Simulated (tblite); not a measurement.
## Run report: C4H12OSSi, geometry relaxation

C4H12OSSi, computed with GFN2-xTB geometry optimisation, gas phase (tblite 0.8.0).

It belongs to a series of runs on one base structure; here: H on S replaced by C2H5.

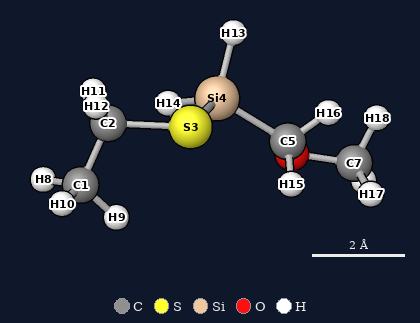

*The structure as given in the input (ball-and-stick view, seen at a tilt; atoms are numbered from 1 in the order of the input).*

**Summary**

| quantity | value |
| --- | --- |
| outcome | converged |
| total energy | −645.8097 eV |
| hardware | 1 CPU thread, shared host |
| wall time | 1.4 s |
| peak memory | 0.24 GiB |

**Input**
```
{"job": {"kind": "relax", "xc": "GFN2-xTB", "basis": "xTB"}, "charge": 0, "multiplicity": 1}
C      3.359400     0.801600    -0.294400
C      2.941200    -0.637600    -0.187900
S      1.431300    -0.780800     0.797500
Si    -0.248400    -0.859300    -0.552000
C     -1.682900    -0.059100     0.315200
O     -2.553300     0.595600    -0.582500
C     -3.772600     0.668300     0.099300
H      3.571300     1.023200    -1.364100
H      2.555400     1.471600     0.099800
H      4.275500     0.957200     0.312300
H      2.689000    -1.019100    -1.201700
H      3.726800    -1.255300     0.295500
H     -0.572700    -2.295700    -0.738100
H      0.046800    -0.315700    -1.867900
H     -1.324000     0.636500     1.114800
H     -2.298600    -0.846500     0.804500
H     -3.535300     1.016500     1.140600
H     -4.112100    -0.396200     0.224500
H     -4.506600     1.303900    -0.407600
```

The first line tells a small driver script what to run in tblite; the rest is the geometry in Å.

Launched with:
```bash
OMP_NUM_THREADS=1 python <driver script> task.json out
```

**Log**
```
step      E/eV     max force
  0    -645.11024    1.276
  1    -645.23456    0.669
  2    -645.30446    0.553
  3    -645.35122    0.530
  4    -645.39506    0.407
  5    -645.42217    0.408
  6    -645.44410    0.321
  7    -645.46502    0.353
  8    -645.48535    0.331
  9    -645.50165    0.256
 10    -645.51341    0.230
 11    -645.52269    0.233
 12    -645.53278    0.289
 13    -645.54352    0.249
 14    -645.55156    0.172
 15    -645.55683    0.142
 16    -645.56115    0.171
 17    -645.56543    0.162
 18    -645.57029    0.173
 19    -645.57595    0.201
 20    -645.58276    0.213
 21    -645.59118    0.263
 22    -645.60123    0.234
 23    -645.61210    0.317
 24    -645.62255    0.330
 25    -645.63101    0.213
 26    -645.63776    0.159
 27    -645.64491    0.215
 28    -645.65367    0.352
 29    -645.66379    0.395
 30    -645.67380    0.295
 31    -645.68058    0.192
 32    -645.67988    0.374
 33    -645.68894    0.212
 34    -645.69335    0.130
 35    -645.70096    0.204
 36    -645.70526    0.183
 37    -645.70978    0.182
 38    -645.71374    0.159
 39    -645.71742    0.138
 40    -645.72001    0.184
 41    -645.72290    0.125
 42    -645.72658    0.106
 43    -645.73074    0.132
 44    -645.73329    0.124
 45    -645.73589    0.103
 46    -645.73755    0.100
 47    -645.73916    0.103
 48    -645.74073    0.091
 49    -645.74251    0.094
 50    -645.74461    0.094
 51    -645.74735    0.136
 52    -645.75049    0.160
 53    -645.75296    0.231
 54    -645.75625    0.126
 55    -645.75860    0.089
 56    -645.76080    0.097
 57    -645.76240    0.088
 58    -645.76335    0.066
 59    -645.76411    0.054
 60    -645.76493    0.075
 61    -645.76568    0.080
 62    -645.76643    0.074
 63    -645.76729    0.067
 64    -645.76828    0.072
 65    -645.76925    0.077
 66    -645.77010    0.077
 67    -645.77094    0.079
 68    -645.77187    0.066
 69    -645.77323    0.071
 70    -645.77439    0.081
 71    -645.77548    0.081
 72    -645.77645    0.069
 73    -645.77747    0.071
 74    -645.77844    0.072
 75    -645.77941    0.058
 76    -645.78043    0.068
 77    -645.78151    0.070
 78    -645.78251    0.074
 79    -645.78333    0.069
 80    -645.78406    0.065
 81    -645.78497    0.077
 82    -645.78600    0.072
 83    -645.78723    0.080
 84    -645.78840    0.077
 85    -645.78936    0.065
 86    -645.79034    0.068
 87    -645.79106    0.062
 88    -645.79145    0.041
 89    -645.79166    0.034
 90    -645.79186    0.036
 91    -645.79214    0.047
 92    -645.79248    0.041
 93    -645.79275    0.042
 94    -645.79293    0.026
 95    -645.79306    0.033
 96    -645.79320    0.037
 97    -645.79345    0.031
 98    -645.79370    0.036
 99    -645.79393    0.038
100    -645.79413    0.038
101    -645.79433    0.030
102    -645.79454    0.028
103    -645.79473    0.030
104    -645.79487    0.030
105    -645.79500    0.029
106    -645.79515    0.035
107    -645.79537    0.039
108    -645.79568    0.057
109    -645.79607    0.058
110    -645.79652    0.069
111    -645.79698    0.054
112    -645.79750    0.044
113    -645.79810    0.071
114    -645.79877    0.077
115    -645.79933    0.077
116    -645.79973    0.042
117    -645.80001    0.032
118    -645.80025    0.037
119    -645.80052    0.038
120    -645.80078    0.032
121    -645.80099    0.026
122    -645.80118    0.029
123    -645.80137    0.034
124    -645.80155    0.034
125    -645.80173    0.030
126    -645.80190    0.026
127    -645.80210    0.040
128    -645.80234    0.038
129    -645.80263    0.038
130    -645.80295    0.036
131    -645.80331    0.036
132    -645.80380    0.050
133    -645.80443    0.063
134    -645.80500    0.050
135    -645.80537    0.035
136    -645.80554    0.034
137    -645.80567    0.028
138    -645.80581    0.022
139    -645.80590    0.023
140    -645.80598    0.024
141    -645.80606    0.020
142    -645.80616    0.026
143    -645.80629    0.028
144    -645.80645    0.036
145    -645.80667    0.045
146    -645.80697    0.045
147    -645.80731    0.039
148    -645.80766    0.043
149    -645.80795    0.047
150    -645.80831    0.055
151    -645.80863    0.043
152    -645.80893    0.034
153    -645.80915    0.028
154    -645.80935    0.027
155    -645.80949    0.023
156    -645.80957    0.027
157    -645.80962    0.015
158    -645.80965    0.008
```

**Trajectory as extended XYZ (Å, eV, eV/Å), 6 of the 159 frames kept, from step=0 to step=158**
```
19
Properties=species:S:1:pos:R:3:forces:R:3 step=0 energy=-645.11024
C     3.3594    0.8016   -0.2944    0.4820   0.9850  -0.0400
C     2.9412   -0.6376   -0.1879    0.0050  -0.7880  -0.8220
S     1.4313   -0.7808    0.7975   -0.5290  -0.2120   0.5690
Si   -0.2484   -0.8593   -0.5520    0.6570  -0.8940  -0.6310
C    -1.6829   -0.0591    0.3152   -0.1180   0.1800   0.6210
O    -2.5533    0.5956   -0.5825    0.1120   0.1260   0.2180
C    -3.7726    0.6683    0.0993   -0.0670  -0.4710   0.7600
H     3.5713    1.0232   -1.3641   -0.0770   0.2160   0.8680
H     2.5554    1.4716    0.0998    0.7780  -0.4350  -0.5020
H     4.2755    0.9572    0.3123   -0.5840   0.1960  -0.4620
H     2.6890   -1.0191   -1.2017    0.3010  -0.1260   0.7120
H     3.7268   -1.2553    0.2955   -0.6420   0.2040  -0.3720
H    -0.5727   -2.2957   -0.7381    0.1230   0.2270  -0.0070
H     0.0468   -0.3157   -1.8679    0.1210   0.1850   0.0510
H    -1.3240    0.6365    1.1148   -0.3980  -0.2460  -0.3180
H    -2.2986   -0.8465    0.8045    0.6340   0.1030   0.0890
H    -3.5353    1.0165    1.1406   -0.6630   0.2410  -0.6440
H    -4.1121   -0.3962    0.2245   -0.4760   0.7650  -0.1850
H    -4.5066    1.3039   -0.4076    0.3400  -0.2580   0.0920
19
Properties=species:S:1:pos:R:3:forces:R:3 step=32 energy=-645.67988
C     3.3341    0.7604   -0.3765    0.0240   0.0470   0.0100
C     2.8938   -0.6852   -0.2734    0.2110  -0.0430  -0.1690
S     1.5439   -0.9607    0.9126   -0.2900   0.0400   0.2140
Si   -0.1402   -0.7819   -0.4088   -0.0920   0.0270   0.0790
C    -1.6844   -0.2534    0.5506   -0.0470  -0.0250   0.0920
O    -2.6081    0.1029   -0.4527    0.2230   0.0230  -0.2990
C    -3.8034    0.6443    0.0346    0.0060  -0.0320   0.0600
H     3.8141    0.9418   -1.3335    0.0200  -0.0210  -0.0830
H     2.4803    1.4192   -0.2849   -0.0940   0.1590  -0.0150
H     4.0489    0.9947    0.4029   -0.0310   0.0950   0.1700
H     2.5572   -1.0553   -1.2336   -0.0360  -0.1300  -0.1470
H     3.7139   -1.2958    0.0836    0.1290  -0.2030  -0.0150
H    -0.3531   -2.0537   -1.0951    0.0370  -0.0220  -0.0150
H     0.1338    0.2937   -1.3449    0.1220   0.0970  -0.1530
H    -1.4901    0.6153    1.1911    0.0430   0.0090   0.1200
H    -2.1023   -1.0416    1.1848    0.0280  -0.0740   0.0900
H    -3.6088    1.3622    0.8379   -0.0330   0.0830   0.0100
H    -4.4582   -0.1433    0.4144   -0.1260  -0.0750   0.1130
H    -4.2811    1.1456   -0.8014   -0.0950   0.0460  -0.0610
19
Properties=species:S:1:pos:R:3:forces:R:3 step=63 energy=-645.76729
C     3.3278    0.7112   -0.4019    0.0070   0.0070   0.0130
C     2.8942   -0.7364   -0.2987   -0.0130  -0.0200   0.0100
S     1.5336   -0.9465    0.9144    0.0370   0.0010   0.0160
Si   -0.1195   -0.6374   -0.4097   -0.0080   0.0300   0.0430
C    -1.6788   -0.2446    0.5890   -0.0450   0.0210  -0.0100
O    -2.5624    0.1929   -0.4239   -0.0210  -0.0380  -0.0260
C    -3.8103    0.6290    0.0490    0.0220  -0.0240   0.0080
H     4.0984    0.8132   -1.1628    0.0120   0.0090  -0.0180
H     2.4847    1.3449   -0.6664    0.0170   0.0050  -0.0280
H     3.7285    1.0539    0.5485   -0.0160  -0.0110   0.0170
H     2.5357   -1.1167   -1.2534    0.0500  -0.0170  -0.0020
H     3.7106   -1.3627    0.0567   -0.0190  -0.0070   0.0070
H    -0.3002   -1.8553   -1.2001    0.0020   0.0220  -0.0250
H     0.1893    0.5080   -1.2634   -0.0120  -0.0200  -0.0100
H    -1.5308    0.5407    1.3427    0.0070  -0.0010  -0.0360
H    -2.0967   -1.1158    1.1111    0.0270   0.0140  -0.0110
H    -3.6988    1.5285    0.6690   -0.0500  -0.0330   0.0000
H    -4.3050   -0.1533    0.6394    0.0040   0.0330  -0.0090
H    -4.4101    0.8560   -0.8319   -0.0010   0.0280   0.0610
19
Properties=species:S:1:pos:R:3:forces:R:3 step=95 energy=-645.79306
C     3.3895    0.6578   -0.4121   -0.0030   0.0060  -0.0100
C     2.9238   -0.7736   -0.2360   -0.0030  -0.0070  -0.0060
S     1.4545   -0.8847    0.8554   -0.0100   0.0030   0.0010
Si   -0.1331   -0.5138   -0.5359    0.0170   0.0270   0.0050
C    -1.6817   -0.1745    0.4991   -0.0020   0.0050   0.0050
O    -2.6770    0.1629   -0.4445    0.0050   0.0040   0.0040
C    -3.8908    0.5518    0.1448   -0.0020   0.0020  -0.0060
H     4.3145    0.6784   -0.9866   -0.0210   0.0020   0.0180
H     2.6402    1.2450   -0.9386    0.0130  -0.0080   0.0190
H     3.5672    1.1133    0.5596    0.0120  -0.0090  -0.0290
H     2.6674   -1.2330   -1.1884    0.0040  -0.0180   0.0020
H     3.6876   -1.3719    0.2585   -0.0050   0.0070  -0.0060
H    -0.3076   -1.6884   -1.3876    0.0190  -0.0100  -0.0080
H     0.1961    0.6579   -1.3451   -0.0010   0.0010   0.0080
H    -1.5272    0.6535    1.2048   -0.0110   0.0100  -0.0010
H    -1.9922   -1.0439    1.0947   -0.0060   0.0040  -0.0160
H    -3.7482    1.4220    0.7980   -0.0120  -0.0070   0.0130
H    -4.3257   -0.2649    0.7341    0.0040   0.0000   0.0130
H    -4.5671    0.8153   -0.6663    0.0040  -0.0120  -0.0090
19
Properties=species:S:1:pos:R:3:forces:R:3 step=126 energy=-645.80190
C     3.4190    0.5668   -0.4696    0.0080  -0.0010  -0.0120
C     2.9067   -0.8297   -0.1809    0.0060   0.0020   0.0000
S     1.4229   -0.7972    0.8930    0.0110  -0.0150  -0.0030
Si   -0.0956   -0.3014   -0.5337   -0.0050   0.0010   0.0090
C    -1.6828   -0.1053    0.4776   -0.0120   0.0080   0.0030
O    -2.7002    0.1870   -0.4566   -0.0010   0.0020   0.0220
C    -3.9357    0.4580    0.1543    0.0000  -0.0120  -0.0030
H     4.3257    0.5172   -1.0698    0.0000  -0.0160   0.0100
H     2.6746    1.1441   -1.0130    0.0250  -0.0020   0.0060
H     3.6435    1.0792    0.4631   -0.0010  -0.0030  -0.0220
H     2.6437   -1.3653   -1.0916    0.0100   0.0240  -0.0040
H     3.6465   -1.4074    0.3715   -0.0130   0.0070   0.0020
H    -0.1887   -1.3863   -1.5089    0.0010   0.0060   0.0080
H     0.2296    0.9601   -1.1979   -0.0080  -0.0010  -0.0080
H    -1.5931    0.7122    1.2065   -0.0020  -0.0070   0.0190
H    -1.9334   -1.0124    1.0454   -0.0020   0.0140  -0.0030
H    -3.8735    1.3476    0.7946    0.0010  -0.0030  -0.0110
H    -4.2649   -0.3897    0.7679   -0.0180  -0.0110  -0.0060
H    -4.6541    0.6318   -0.6442   -0.0010   0.0060  -0.0070
19
Properties=species:S:1:pos:R:3:forces:R:3 step=158 energy=-645.80965
C     3.5117    0.4826   -0.5494   -0.0070  -0.0030   0.0020
C     2.8860   -0.8418   -0.1631   -0.0050  -0.0030   0.0030
S     1.4468   -0.6345    0.9523    0.0060   0.0000  -0.0010
Si   -0.0861   -0.1114   -0.4495    0.0020   0.0050   0.0040
C    -1.7044   -0.0315    0.5309    0.0010   0.0010   0.0040
O    -2.6990    0.2453   -0.4325    0.0040   0.0020  -0.0030
C    -3.9867    0.3548    0.1173    0.0060   0.0010   0.0010
H     4.4005    0.3081   -1.1526    0.0010   0.0020  -0.0060
H     2.8127    1.0853   -1.1235   -0.0010   0.0040  -0.0060
H     3.7977    1.0360    0.3414   -0.0030  -0.0020   0.0030
H     2.5493   -1.3962   -1.0372    0.0040  -0.0020   0.0000
H     3.5902   -1.4529    0.3992    0.0010   0.0020   0.0040
H    -0.1322   -1.1580   -1.4682    0.0000  -0.0060  -0.0050
H     0.2008    1.1869   -1.0584   -0.0020   0.0030   0.0010
H    -1.6852    0.7554    1.2977   -0.0020  -0.0050  -0.0020
H    -1.9248   -0.9752    1.0490   -0.0050   0.0060  -0.0030
H    -4.0385    1.1778    0.8411    0.0000   0.0010   0.0060
H    -4.2807   -0.5743    0.6216   -0.0050  -0.0020  -0.0010
H    -4.6677    0.5530   -0.7083    0.0060  -0.0020  -0.0010
```

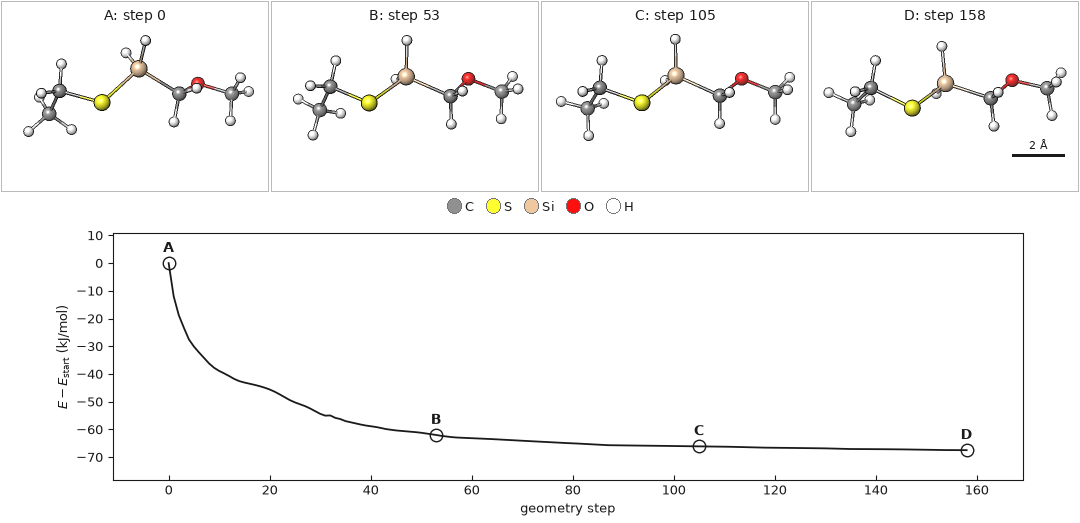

*Frames of the relaxation (ball-and-stick view, seen at a tilt) above the curves, on which the letters mark them (steps are counted from 0).*

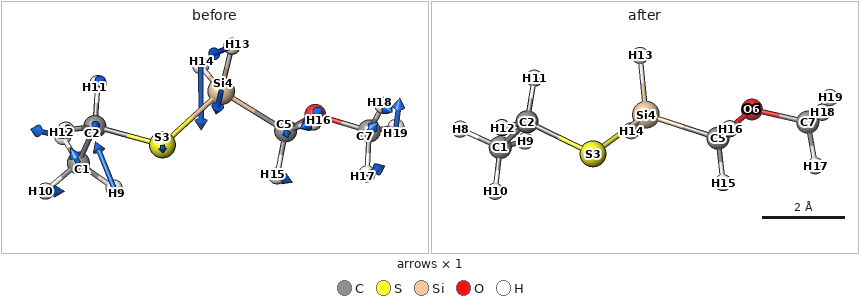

*Before (left) and after (right) the relaxation, at one scale (ball-and-stick view, seen at a tilt). The blue arrows give the displacements, at true length.*

Over 158 geometry steps the energy falls by 67.5 kJ/mol. The largest force component goes from 0.98 to 0.007 eV/Å. The largest move after the best rigid fit is that of H14, 1.71 Å. Largest moves by element: H 1.71 Å, Si 0.77 Å, C 0.44 Å, O 0.41 Å, S 0.22 Å. Distances before and after: Si4–C5 1.857 → 1.894 Å, C1–H9 1.118 → 1.087 Å, C2–S3 1.809 → 1.833 Å, Si4–H13 1.484 → 1.461 Å. Among the angles that change: C5–O6–C7 104.6° → 113.2°, Si4–C5–O6 112.3° → 104.9°, C2–S3–Si4 108.2° → 101.0°. (Atoms are counted from 1 in the order of the input.)

Hardware: one thread of Arm Neoverse V1. The machine was shared with other jobs.
